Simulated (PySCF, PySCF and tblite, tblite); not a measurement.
# C7H8O2: a path driven as rotation about a bond, and NMR exchange, part 2 of 2

PySCF and tblite. Atoms count from 0.

## (9) The path in numbers

The job: settings as JSON, then the geometry in Å.

```
{"job": {"smiles": "C=C(C=C1CC1)OC=O", "charge": 0, "mult": 1, "motion": "rotation", "what": "ester", "atoms": [7, 6], "drives": [{"terms": [["t", [8, 7, 6, 1], 0.5], ["t", [16, 7, 6, 1], 0.5]], "by": 180, "n": 12}], "study": "path", "level": {"kind": "nmr", "xc": "PBE0", "basis": "pcSseg-1", "solvent": "water"}, "fields": [200, 400, 700], "first": 1, "seed": 339, "kind": "path"}, "charge": 0, "multiplicity": 1}
C      2.075630    -0.483177    -1.498719
C      1.047238    -0.349073    -0.665851
C     -0.317205    -0.071464    -1.093514
C     -1.321944     0.122460    -0.261848
C     -1.812503     0.210684     1.112252
C     -2.742650     0.408287    -0.069194
O      1.168884    -0.511172     0.719809
C      2.192715    -0.007221     1.385670
O      3.107208     0.636660     0.968370
H      3.072206    -0.688422    -1.154463
H      1.932082    -0.370372    -2.557348
H     -0.468536    -0.026096    -2.163156
H     -1.539624     1.073216     1.704182
H     -1.894720    -0.698420     1.690800
H     -3.103914     1.404887    -0.281338
H     -3.461637    -0.366314    -0.296601
H      2.059772    -0.272434     2.451037
```

Output:

```text
stationary points (kcal/mol above the start)
  n  kind          group   xTB      DFT    lowest mode
  0  minimum      C1       0.00     0.00      25.5
  1  saddle       C1      11.32     8.33    -264.8
  2  minimum      C1       2.64    -0.40      59.7

GFN2-xTB energies: T/K, barrier G, reaction G (kcal/mol), k forward, k back (1/s)
 150.00    10.62     2.57    0.00104       5.75
 200.00    10.68     2.58       8.96    5.9e+03
 250.00    10.74     2.59   2.11e+03   3.84e+05
 298.15    10.82     2.59   7.27e+04   5.74e+06
 350.00    10.91     2.59   1.12e+06   4.61e+07
 400.00    11.01     2.59   8.01e+06   2.07e+08
 500.00    11.24     2.58   1.27e+08   1.71e+09

PBE0/pcSseg-1 + D3(BJ), IEF-PCM water energies: T/K, barrier G, reaction G (kcal/mol), k forward, k back (1/s)
 150.00     7.64    -0.47       23.3       4.82
 200.00     7.69    -0.46   1.64e+04   5.17e+03
 250.00     7.76    -0.45    8.6e+05   3.45e+05
 298.15     7.83    -0.45   1.12e+07   5.25e+06
 350.00     7.93    -0.45   8.19e+07   4.28e+07
 400.00     8.03    -0.45   3.43e+08   1.94e+08
 500.00     8.25    -0.46   2.58e+09   1.62e+09
```

Barriers by level (kcal/mol; entropies in cal/(mol K)). Zero-point and thermal terms come from xTB in every row. ΔG‡ leaves symmetry out; the rate counts one path; effective ΔG‡, where given, is the barrier that would give that rate by Eyring's equation alone:

| level | ΔE‡ | with zero-point | ΔH‡ | ΔS‡ | ΔG‡ (298 K) | ΔE of reaction | k at 298 K (1/s) | effective ΔG‡ |
| --- | --- | --- | --- | --- | --- | --- | --- | --- |
| GFN2-xTB | 11.32 | 10.56 | 10.31 | -1.7 | 10.82 | 2.64 | 7.3e+04 | 10.82 |
| PBE0/pcSseg-1 + D3(BJ), IEF-PCM water | 8.33 | 7.57 | 7.32 | -1.7 | 7.83 | -0.40 | 1.1e+07 | 7.83 |

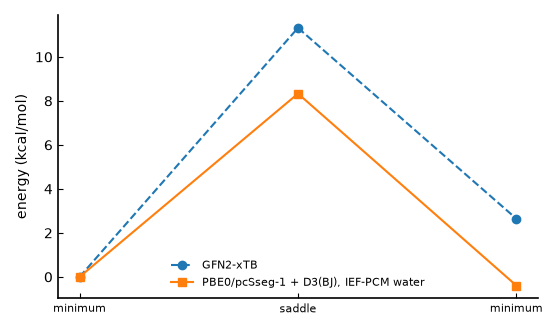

The xTB stationary points, at both levels.

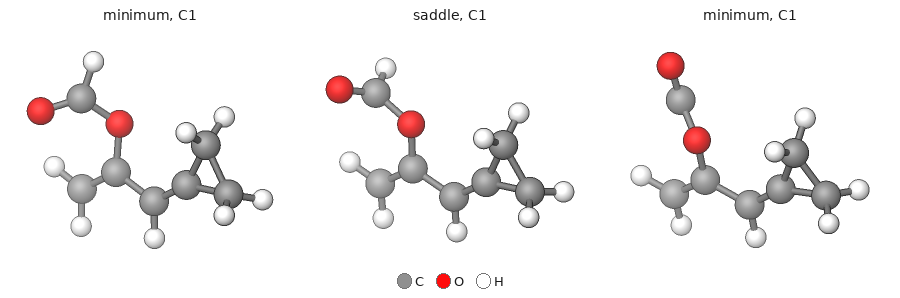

The stationary points in order.

Sites that the driver pairs across this motion, and where their lines would merge (no couplings; faster rotations or exchange between molecules can average them sooner):

```csv
nucleus,sites: shielding (ppm),proton frequency (MHz),spread (Hz),coalescence (K),lines at 298 K
$^{17}$O,O6: 83.6; O6 (end): 64.6,700,1809,186,–
$^{13}$C,C0: 75.4; C0 (end): 81.6,700,1090,182,–
$^{13}$C,C1: 28.4; C1 (end): 23.8,700,815,179,–
$^{13}$C,C3: 47.8; C3 (end): 45.5,700,400,174,–
$^{1}$H,H9: 26.05; H9 (end): 26.57,700,367,173,–
$^{17}$O,O8: -83.2; O8 (end): -87.0,700,359,173,–
$^{1}$H,H10: 25.95; H10 (end): 26.42,700,328,172,–
$^{13}$C,C2: 66.5; C2 (end): 67.3,700,139,166,–
```

Rows that set an atom against itself at the end compare its shielding in the two forms.

Lines of quadrupolar nuclei are broad, so their coalescence could hardly be seen.

## (10) Shieldings, start: BLYP/pcSseg-1 in water

The job: settings as JSON, then the geometry in Å.

```
{"job": {"kind": "nmr", "xc": "BLYP", "basis": "pcSseg-1", "solvent": "water", "pop": false}, "charge": 0, "multiplicity": 1}
C      2.075630    -0.483177    -1.498719
C      1.047238    -0.349073    -0.665851
C     -0.317205    -0.071464    -1.093514
C     -1.321944     0.122460    -0.261848
C     -1.812503     0.210684     1.112252
C     -2.742650     0.408287    -0.069194
O      1.168884    -0.511172     0.719809
C      2.192715    -0.007221     1.385670
O      3.107208     0.636660     0.968370
H      3.072206    -0.688422    -1.154463
H      1.932082    -0.370372    -2.557348
H     -0.468536    -0.026096    -2.163156
H     -1.539624     1.073216     1.704182
H     -1.894720    -0.698420     1.690800
H     -3.103914     1.404887    -0.281338
H     -3.461637    -0.366314    -0.296601
H      2.059772    -0.272434     2.451037
```

Output:

```text
coarse grid: 14736 points
cycle   1  E = -421.4065875069  dE =  1.445e+00  |g| = 1.086e+00  |ddm| = 4.016e+00
cycle   2  E = -420.6209203520  dE =  7.857e-01  |g| = 2.223e+00  |ddm| = 2.286e+00
cycle   3  E = -421.5727976621  dE = -9.519e-01  |g| = 5.556e-01  |ddm| = 1.810e+00
cycle   4  E = -421.6310714536  dE = -5.827e-02  |g| = 1.599e-01  |ddm| = 4.601e-01
cycle   5  E = -421.6343078449  dE = -3.236e-03  |g| = 7.463e-02  |ddm| = 1.262e-01
cycle   6  E = -421.6354197217  dE = -1.112e-03  |g| = 1.740e-02  |ddm| = 6.100e-02
cycle   7  E = -421.6354676673  dE = -4.795e-05  |g| = 1.045e-02  |ddm| = 2.214e-02
cycle   8  E = -421.6354965862  dE = -2.892e-05  |g| = 1.720e-03  |ddm| = 1.016e-02
cycle   9  E = -421.6354972195  dE = -6.333e-07  |g| = 6.290e-04  |ddm| = 2.137e-03
final grid: 143848 points
cycle  10  E = -421.7500620023  dE = -5.684e-05  |g| = 1.132e-02  |ddm| = 4.875e-02
cycle  11  E = -421.7500128905  dE =  4.911e-05  |g| = 1.938e-02  |ddm| = 2.154e-02
cycle  12  E = -421.7500882709  dE = -7.538e-05  |g| = 3.504e-03  |ddm| = 1.371e-02
cycle  13  E = -421.7500905695  dE = -2.299e-06  |g| = 7.443e-04  |ddm| = 2.500e-03
cycle  14  E = -421.7500906490  dE = -7.948e-08  |g| = 3.452e-04  |ddm| = 7.119e-04
cycle  15  E = -421.7500906703  dE = -2.131e-08  |g| = 9.380e-05  |ddm| = 2.744e-04
cycle  16  E = -421.7500906721  dE = -1.793e-09  |g| = 3.354e-05  |ddm| = 9.235e-05
cycle  17  E = -421.7500906724  dE = -2.800e-10  |g| = 1.090e-05  |ddm| = 3.682e-05
converged SCF energy = -421.7500906724

GIAO shielding tensors (ppm)
atom      isotropic    diamagn.    paramagn.     s11        s22        s33       span
  0 C       69.783     254.060    -184.277    -22.685     79.273    152.762    175.448
  1 C       18.353     255.050    -236.696    -83.950     53.474     85.536    169.485
  2 C       57.421     256.626    -199.205    -27.503     70.987    128.780    156.283
  3 C       39.095     256.419    -217.324    -45.930    -31.498    194.713    240.643
  4 C      170.005     252.655     -82.650    141.719    159.352    208.943     67.224
  5 C      174.057     257.224     -83.167    147.592    159.037    215.541     67.949
  6 O       61.753     406.711    -344.958   -100.728     90.938    195.050    295.778
  7 C       15.337     246.366    -231.028    -86.509     63.139     69.383    155.892
  8 O      -88.106     402.691    -490.797   -386.277   -171.972    293.933    680.210
  9 H       26.344      31.371      -5.028     23.184     25.129     30.718      7.533
 10 H       26.272      31.676      -5.404     23.767     25.451     29.599      5.832
 11 H       25.163      32.909      -7.747     22.252     24.745     28.491      6.239
 12 H       30.332      31.556      -1.224     25.958     27.087     37.950     11.992
 13 H       30.258      30.989      -0.731     26.028     26.884     37.862     11.834
 14 H       30.534      30.398       0.136     25.685     26.901     39.017     13.332
 15 H       30.514      29.942       0.571     25.687     26.829     39.025     13.338
 16 H       23.279      28.012      -4.733     18.471     24.268     27.098      8.628
```

It took 24 s on 1 thread of Intel Xeon at 2.80GHz, shared host; peak memory 0.78 GiB.

This run: HOMO -5.52 eV, LUMO -1.72 eV; dipole 2.98 D.

## (11) Single-point energy, saddle of leg 1: BLYP/pcSseg-1 in water

The job: settings as JSON, then the geometry in Å.

```
{"job": {"kind": "sp", "xc": "BLYP", "basis": "pcSseg-1", "solvent": "water", "pop": false}, "charge": 0, "multiplicity": 1}
C      2.055275    -0.439317    -1.417638
C      1.022925    -0.202232    -0.609337
C     -0.356461    -0.104201    -1.066676
C     -1.377229     0.134751    -0.267768
C     -1.877537     0.391141     1.080913
C     -2.816310     0.337419    -0.108766
O      1.155052    -0.034783     0.756660
C      2.359538    -0.116042     1.359292
O      3.075157     0.806838     1.572700
H      3.067179    -0.495916    -1.057140
H      1.900853    -0.565629    -2.472051
H     -0.501198    -0.236137    -2.129831
H     -1.667820     1.349218     1.534398
H     -1.892444    -0.424335     1.789966
H     -3.251137     1.260089    -0.466772
H     -3.473633    -0.514831    -0.210881
H      2.577789    -1.146033     1.712930
```

Output:

```text
coarse grid: 14736 points
cycle   1  E = -421.3848835321  dE =  1.455e+00  |g| = 1.105e+00  |ddm| = 4.025e+00
cycle   2  E = -420.5812759821  dE =  8.036e-01  |g| = 2.261e+00  |ddm| = 2.311e+00
cycle   3  E = -421.5714268393  dE = -9.902e-01  |g| = 4.945e-01  |ddm| = 1.764e+00
cycle   4  E = -421.6183387735  dE = -4.691e-02  |g| = 1.502e-01  |ddm| = 4.300e-01
cycle   5  E = -421.6209058134  dE = -2.567e-03  |g| = 7.838e-02  |ddm| = 1.357e-01
cycle   6  E = -421.6220737298  dE = -1.168e-03  |g| = 2.072e-02  |ddm| = 6.748e-02
cycle   7  E = -421.6221609855  dE = -8.726e-05  |g| = 9.832e-03  |ddm| = 2.499e-02
cycle   8  E = -421.6221865697  dE = -2.558e-05  |g| = 1.728e-03  |ddm| = 9.845e-03
cycle   9  E = -421.6221871431  dE = -5.734e-07  |g| = 7.345e-04  |ddm| = 2.046e-03
final grid: 143848 points
cycle  10  E = -421.7374974924  dE = -5.395e-05  |g| = 1.165e-02  |ddm| = 5.147e-02
cycle  11  E = -421.7374325224  dE =  6.497e-05  |g| = 2.146e-02  |ddm| = 2.277e-02
cycle  12  E = -421.7375239025  dE = -9.138e-05  |g| = 4.422e-03  |ddm| = 1.523e-02
cycle  13  E = -421.7375277292  dE = -3.827e-06  |g| = 7.942e-04  |ddm| = 3.139e-03
cycle  14  E = -421.7375278278  dE = -9.858e-08  |g| = 3.136e-04  |ddm| = 7.777e-04
cycle  15  E = -421.7375278437  dE = -1.592e-08  |g| = 1.199e-04  |ddm| = 2.809e-04
cycle  16  E = -421.7375278469  dE = -3.229e-09  |g| = 3.505e-05  |ddm| = 1.181e-04
cycle  17  E = -421.7375278472  dE = -3.128e-10  |g| = 9.935e-06  |ddm| = 3.598e-05
converged SCF energy = -421.7375278472
```

It took 14 s on 1 thread of Intel Xeon at 2.80GHz, shared host; peak memory 0.66 GiB.

Key values: HOMO -5.44 eV, LUMO -1.87 eV; dipole 3.12 D.

## (12) Shieldings, end: BLYP/pcSseg-1 in water

The job: settings as JSON, then the geometry in Å.

```
{"job": {"kind": "nmr", "xc": "BLYP", "basis": "pcSseg-1", "solvent": "water", "pop": false}, "charge": 0, "multiplicity": 1}
C      2.071147    -0.425782    -1.495594
C      1.060997    -0.082773    -0.697345
C     -0.342743    -0.150738    -1.079472
C     -1.329304     0.139884    -0.253152
C     -1.759037     0.565438     1.076321
C     -2.766138     0.264950    -0.016915
O      1.268975     0.409942     0.583330
C      2.153879    -0.163270     1.387542
O      2.421688     0.259894     2.468730
H      3.099582    -0.330690    -1.195316
H      1.883248    -0.794876    -2.486148
H     -0.538909    -0.456967    -2.097415
H     -1.593547     1.593310     1.364965
H     -1.661793    -0.129054     1.898832
H     -3.295742     1.088562    -0.474609
H     -3.357575    -0.636970     0.057708
H      2.605871    -1.086644     0.964804
```

Output:

```text
coarse grid: 14736 points
cycle   1  E = -421.4039748421  dE =  1.455e+00  |g| = 1.095e+00  |ddm| = 4.016e+00
cycle   2  E = -420.5689264142  dE =  8.350e-01  |g| = 2.283e+00  |ddm| = 2.644e+00
cycle   3  E = -421.5732743190  dE = -1.004e+00  |g| = 5.525e-01  |ddm| = 2.134e+00
cycle   4  E = -421.6316748782  dE = -5.840e-02  |g| = 1.650e-01  |ddm| = 4.879e-01
cycle   5  E = -421.6350721495  dE = -3.397e-03  |g| = 7.946e-02  |ddm| = 1.412e-01
cycle   6  E = -421.6363344676  dE = -1.262e-03  |g| = 1.746e-02  |ddm| = 6.480e-02
cycle   7  E = -421.6363843221  dE = -4.985e-05  |g| = 1.028e-02  |ddm| = 2.247e-02
cycle   8  E = -421.6364121947  dE = -2.787e-05  |g| = 1.994e-03  |ddm| = 1.025e-02
cycle   9  E = -421.6364130709  dE = -8.762e-07  |g| = 6.383e-04  |ddm| = 2.365e-03
final grid: 143848 points
cycle  10  E = -421.7509294232  dE = -5.617e-05  |g| = 1.156e-02  |ddm| = 4.671e-02
cycle  11  E = -421.7508745323  dE =  5.489e-05  |g| = 2.012e-02  |ddm| = 2.325e-02
cycle  12  E = -421.7509565009  dE = -8.197e-05  |g| = 3.958e-03  |ddm| = 1.565e-02
cycle  13  E = -421.7509595522  dE = -3.051e-06  |g| = 7.627e-04  |ddm| = 3.045e-03
cycle  14  E = -421.7509596417  dE = -8.951e-08  |g| = 3.207e-04  |ddm| = 7.551e-04
cycle  15  E = -421.7509596597  dE = -1.798e-08  |g| = 1.089e-04  |ddm| = 2.854e-04
cycle  16  E = -421.7509596622  dE = -2.456e-09  |g| = 3.617e-05  |ddm| = 1.055e-04
cycle  17  E = -421.7509596625  dE = -3.326e-10  |g| = 1.017e-05  |ddm| = 3.754e-05
converged SCF energy = -421.7509596625

GIAO shielding tensors (ppm)
atom      isotropic    diamagn.    paramagn.     s11        s22        s33       span
  0 C       76.440     253.639    -177.199     -3.573     82.730    150.164    153.737
  1 C       13.841     253.621    -239.780    -89.877     48.075     83.323    173.200
  2 C       58.254     256.473    -198.220    -26.435     70.574    130.622    157.058
  3 C       36.915     256.603    -219.687    -48.564    -35.234    194.544    243.109
  4 C      169.770     253.023     -83.253    141.004    159.467    208.838     67.833
  5 C      173.869     257.315     -83.446    147.477    158.961    215.170     67.694
  6 O       43.218     409.192    -365.974   -157.690     96.568    190.776    348.466
  7 C       15.146     247.134    -231.988    -76.492     52.516     69.413    145.905
  8 O      -91.180     400.627    -491.807   -367.979   -182.649    277.088    645.068
  9 H       26.916      30.066      -3.150     24.346     25.223     31.177      6.831
 10 H       26.797      31.226      -4.428     25.103     25.536     29.753      4.650
 11 H       25.093      32.713      -7.620     22.171     24.675     28.432      6.261
 12 H       30.271      31.282      -1.010     25.914     27.112     37.789     11.875
 13 H       30.348      31.864      -1.516     25.899     27.332     37.813     11.915
 14 H       30.481      29.918       0.563     25.675     26.784     38.985     13.310
 15 H       30.508      30.396       0.112     25.670     26.855     38.999     13.330
 16 H       23.287      29.001      -5.715     19.795     24.657     25.408      5.612
```

Wall time 25 s (1 thread of Intel Xeon at 2.80GHz, shared host); peak memory 0.78 GiB.

Key values: HOMO -5.61 eV, LUMO -1.72 eV; dipole 4.29 D.

## (13) Second level: BLYP/pcSseg-1 + D3(BJ), IEF-PCM water

The job, as its differences from that of step 9:

```diff
@@ -1,2 +1,2 @@
-{"job": {"smiles": "C=C(C=C1CC1)OC=O", "charge": 0, "mult": 1, "motion": "rotation", "what": "ester", "atoms": [7, 6], "drives": [{"terms": [["t", [8, 7, 6, 1], 0.5], ["t", [16, 7, 6, 1], 0.5]], "by": 180, "n": 12}], "study": "path", "level": {"kind": "nmr", "xc": "PBE0", "basis": "pcSseg-1", "solvent": "water"}, "fields": [200, 400, 700], "first": 1, "seed": 339, "kind": "path"}, "charge": 0, "multiplicity": 1}
+{"job": {"smiles": "C=C(C=C1CC1)OC=O", "charge": 0, "mult": 1, "motion": "rotation", "what": "ester", "atoms": [7, 6], "drives": [{"terms": [["t", [8, 7, 6, 1], 0.5], ["t", [16, 7, 6, 1], 0.5]], "by": 180, "n": 12}], "study": "path", "level": {"kind": "nmr", "xc": "BLYP", "basis": "pcSseg-1", "solvent": "water", "wide": true}, "fields": [200, 400, 700], "first": 1, "seed": 339, "kind": "pathvar"}, "charge": 0, "multiplicity": 1}
 C      2.075630    -0.483177    -1.498719
```

Output:

```text
stationary points (kcal/mol above the start)
  n  kind          group   xTB      DFT    lowest mode
  0  minimum      C1       0.00     0.00      25.5
  1  saddle       C1      11.32     8.14    -264.8
  2  minimum      C1       2.64    -0.44      59.7

GFN2-xTB energies: T/K, barrier G, reaction G (kcal/mol), k forward, k back (1/s)
 150.00    10.62     2.57    0.00104       5.75
 200.00    10.68     2.58       8.96    5.9e+03
 250.00    10.74     2.59   2.11e+03   3.84e+05
 298.15    10.82     2.59   7.27e+04   5.74e+06
 350.00    10.91     2.59   1.12e+06   4.61e+07
 400.00    11.01     2.59   8.01e+06   2.07e+08
 500.00    11.24     2.58   1.27e+08   1.71e+09

PBE0/pcSseg-1 + D3(BJ), IEF-PCM water energies: T/K, barrier G, reaction G (kcal/mol), k forward, k back (1/s)
 150.00     7.64    -0.47       23.3       4.82
 200.00     7.69    -0.46   1.64e+04   5.17e+03
 250.00     7.76    -0.45    8.6e+05   3.45e+05
 298.15     7.83    -0.45   1.12e+07   5.25e+06
 350.00     7.93    -0.45   8.19e+07   4.28e+07
 400.00     8.03    -0.45   3.43e+08   1.94e+08
 500.00     8.25    -0.46   2.58e+09   1.62e+09

BLYP/pcSseg-1 + D3(BJ), IEF-PCM water energies: T/K, barrier G, reaction G (kcal/mol), k forward, k back (1/s)
 150.00     7.45    -0.51       44.4       7.97
 200.00     7.50    -0.50   2.67e+04   7.54e+03
 250.00     7.57    -0.50   1.27e+06   4.67e+05
 298.15     7.64    -0.49   1.56e+07   6.76e+06
 350.00     7.73    -0.49   1.08e+08   5.31e+07
 400.00     7.83    -0.50   4.37e+08   2.34e+08
 500.00     8.06    -0.51   3.13e+09   1.88e+09
```

Barriers by level (kcal/mol; entropies in cal/(mol K)). Zero-point and thermal terms come from xTB in every row. ΔG‡ leaves symmetry out; the rate counts one path; effective ΔG‡, where given, is the barrier that would give that rate by Eyring's equation alone:

```csv
level,ΔE‡,with zero-point,ΔH‡,ΔS‡,ΔG‡ (298 K),ΔE of reaction,k at 298 K (1/s),effective ΔG‡
GFN2-xTB,11.32,10.56,10.31,-1.7,10.82,2.64,7.3e+04,10.82
"PBE0/pcSseg-1 + D3(BJ), IEF-PCM water",8.33,7.57,7.32,-1.7,7.83,-0.40,1.1e+07,7.83
"BLYP/pcSseg-1 + D3(BJ), IEF-PCM water",8.14,7.38,7.13,-1.7,7.64,-0.44,1.6e+07,7.64
```

## (14) What came out

What follows sums up all 2 parts.

| quantity | value |
| --- | --- |
| barrier (PBE0/pcSseg-1 + D3(BJ), IEF-PCM water) | ΔE‡ 8.3, ΔG‡(298 K) 7.8 kcal/mol |
| barrier (GFN2-xTB) | ΔE‡ 11.3 kcal/mol |
| rate at 298 K | 1.1e+07 s⁻¹ |
| end of the path | -0.4 kcal/mol from the start |

In words: The barrier is 8.3 kcal/mol at the DFT level (xTB: 11.3); with thermal terms and the count of paths the DFT value gives a rate of 1.1e+07 s⁻¹ at 298 K. An error of 1.4 kcal/mol changes that rate tenfold. BLYP/pcSseg-1 + D3(BJ), IEF-PCM water moves the barrier from 8.3 to 8.1 kcal/mol.
